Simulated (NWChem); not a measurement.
## Single-point calculation, with input and output: PbO (charge +1)

The run: single-point calculation of PbO, charge +1, multiplicity 2. Method and program: MP2/def2-TZVPP, UHF, core potentials def2-TZVPP (NWChem 7.3.0).

The geometry is that of the parent species in another charge or spin state.

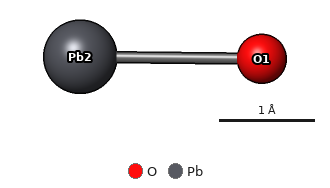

Fig. 1: The structure as given in the input (ball-and-stick view, seen on its broad side; atoms are numbered from 1 in the order of the input). Sticks mark near contacts. Bond lengths as drawn: O–Pb 1.92 Å.

### Input
```
echo
start opb
title "PbO"
memory total 2200 mb
charge 1

geometry units angstrom noautosym nocenter noautoz
 load format xyz opb.xyz
end

basis "ao basis" spherical bse
 * library def2-TZVPP
end

ecp bse
 Pb library def2-TZVPP
end

scf
 nopen 1
 uhf
 thresh 1e-08
 maxiter 80
 print low
end

mp2
 freeze core 5
 tight
end

task mp2 energy
```

### File opb.xyz
```
2
PbO
O      0.000000     0.000000     0.000000
Pb     0.000000     0.000000     1.921813
```

Run on 1 thread of Intel Xeon (Sapphire Rapids), 192 GiB of memory available, shared host.

Launch command:
```bash
nwchem opb.nw > opb.out
```

### What the program printed
```
============================== echo of input deck ==============================
echo
start opb
title "PbO"
memory total 2200 mb
charge 1

geometry units angstrom noautosym nocenter noautoz
 load format xyz opb.xyz
end

basis "ao basis" spherical bse
 * library def2-TZVPP
end

ecp bse
 Pb library def2-TZVPP
end

scf
 nopen 1
 uhf
 thresh 1e-08
 maxiter 80
 print low
end

mp2
 freeze core 5
 tight
end

task mp2 energy
================================================================================

             Northwest Computational Chemistry Package (NWChem) 7.3.0
             --------------------------------------------------------

           Job information
           ---------------

    nwchem branch   = 7.3.0
    use scalapack   = T
    input           = opb.nw
    prefix          = opb.
    data base       = ./opb.db
    status          = startup
    nproc           =        1

           Memory information
           ------------------

    heap     =     72089600 doubles =      550.0 Mbytes
    stack    =     72089597 doubles =      550.0 Mbytes
    global   =    144179200 doubles =     1100.0 Mbytes (distinct from heap & stack)
    total    =    288358397 doubles =     2200.0 Mbytes
    verify   = yes
    hardfail = no

           Directory information
           ---------------------

  0 permanent = .
  0 scratch   = .

                                NWChem Input Module
                                -------------------

                                        PbO
                                        ---

 Scaling coordinates for geometry "geometry" by  1.889725989
 (inverse scale =  0.529177249)

                             Geometry "geometry" -> ""
                             -------------------------

 Output coordinates in angstroms (scale by  1.889725989 to convert to a.u.)

  No.       Tag          Charge          X              Y              Z
 ---- ---------------- ---------- -------------- -------------- --------------
    1 O                    8.0000     0.00000000     0.00000000     0.00000000
    2 Pb                  82.0000     0.00000000     0.00000000     1.92181300

      Atomic Mass
      -----------

      O                 15.994910
      Pb               207.976600

 Effective nuclear repulsion energy (a.u.)     180.6316615320

            Nuclear Dipole moment (a.u.)
            ----------------------------
        X                 Y               Z
 ---------------- ---------------- ----------------
     0.0000000000     0.0000000000   297.7993976459

            XYZ format geometry
            -------------------
     2
 geometry
 O                     0.00000000     0.00000000     0.00000000
 Pb                    0.00000000     0.00000000     1.92181300

 ==============================================================================
                                internuclear distances
 ------------------------------------------------------------------------------
       center one      |      center two      | atomic units |  angstroms
 ------------------------------------------------------------------------------
    2 Pb               |   1 O                |     3.63170  |     1.92181
 ------------------------------------------------------------------------------
                         number of included internuclear distances:          1
 ==============================================================================

 Summary of "ao basis" -> "" (spherical)
 ------------------------------------------------------------------------------
       Tag                 Description            Shells   Functions and Types
 ---------------- ------------------------------  ------  ---------------------
 *                         def2-TZVPP                 on all atoms

                 ECP       "ecp basis" -> "" (cartesian)
                -----
  [basis functions not shown]

                      Basis "ao basis" -> "ao basis" (spherical)
                      -----
  [basis functions not shown]

 Summary of "ao basis" -> "ao basis" (spherical)
 ------------------------------------------------------------------------------
       Tag                 Description            Shells   Functions and Types
 ---------------- ------------------------------  ------  ---------------------
 O                         def2-TZVPP               11       31   5s3p2d1f
 Pb                        def2-TZVPP               16       50   6s5p3d2f

                                 NWChem SCF Module
                                 -----------------

                                        PbO

  ao basis        = "ao basis"
  functions       =    81
  atoms           =     2
  alpha electrons =    15
  beta  electrons =    14
  charge          =   1.00
  wavefunction    = UHF
  input vectors   = atomic
  output vectors  = ./opb.movecs
  use symmetry    = F
  symmetry adapt  = F

 Forming initial guess at       0.1s

 Starting SCF solution at       0.9s

       Final UHF  results
       ------------------

         Total SCF energy =   -266.413304886374
      One electron energy =   -528.128184896378
      Two electron energy =    213.252726916053
 Nuclear repulsion energy =     48.462153093952

                       Sz =      0.5000
                 Sz(Sz+1) =      0.7500
                      S^2 =      0.7822

        Time for solution =     27.7s

                   NWChem MP2 Semi-direct Energy/Gradient Module
                   ---------------------------------------------

                                        PbO

  Basis functions       =     81
  Molecular orbitals    =     81
  Frozen core           =      5
  Frozen virtuals       =      0
  Active alpha occupied =     10
  Active beta occupied  =      9
  Active alpha virtual  =     66
  Active beta virtual   =     67
  Use MO symmetry       = F
  Use skeleton AO sym   = F

  AO/Fock/Back tols     =   1.0D-11  1.0D-11  1.0D-11

 GA uses MA = F    GA memory limited = T

 Available:
  local mem=  1.26D+08
 global mem=  1.44D+08
 local disk=  0.00D+00
   1 passes of  10:        5242880                      46371                   7441182.
   1 passes of  10: M    126140976           G      144166078           F     120898096.

 Semi-direct pass number   1 of   1  for UHF alpha       at       28.7s
 Done moints_semi at       30.9s
 Done maket at       31.1s
 Done multipass loop at       31.1s

 GA uses MA = F    GA memory limited = T

 Available:
  local mem=  1.26D+08
 global mem=  1.44D+08
 local disk=  0.00D+00
   1 passes of   9:        5242880                      43522                   6799510.
   1 passes of   9: M    126140976           G      144166078           F     120898096.

 Semi-direct pass number   1 of   1  for UHF beta        at       31.1s
 Done moints_semi at       33.5s
 Done maket at       33.6s
 Done multipass loop at       33.6s

          -------------------------------------------
          SCF energy                -266.413304886374
          Correlation energy          -0.560551257424
          Singlet pairs                0.000000000000
          Triplet pairs                0.000000000000
          Total MP2 energy          -266.973856143797
          -------------------------------------------

          ---------------------------------------------------
                    Spin Component Scaled (SCS) MP2
          Same spin pairs                     -0.180483848581
          Same spin scaling factor             0.333333333333
          Opposite spin pairs                 -0.380067408843
          Opposite spin scaling fact.          1.200000000000
          SCS-MP2 correlation energy          -0.516242173472
          Total SCS-MP2 energy              -266.929547059845
          ---------------------------------------------------

 -----------------------
 Task  times  cpu:       33.6s     wall:       33.6s
 Total times  cpu:       33.6s     wall:       33.6s
```

### Results in brief

- outcome: converged
- total energy: −266.973856 hartree
- SCF energy: −266.413305 hartree
- correlation energy: −0.560551 hartree
- basis functions: 81
- ⟨S²⟩: 0.782
- wall time: 34 s
- peak memory: 0.18 GiB
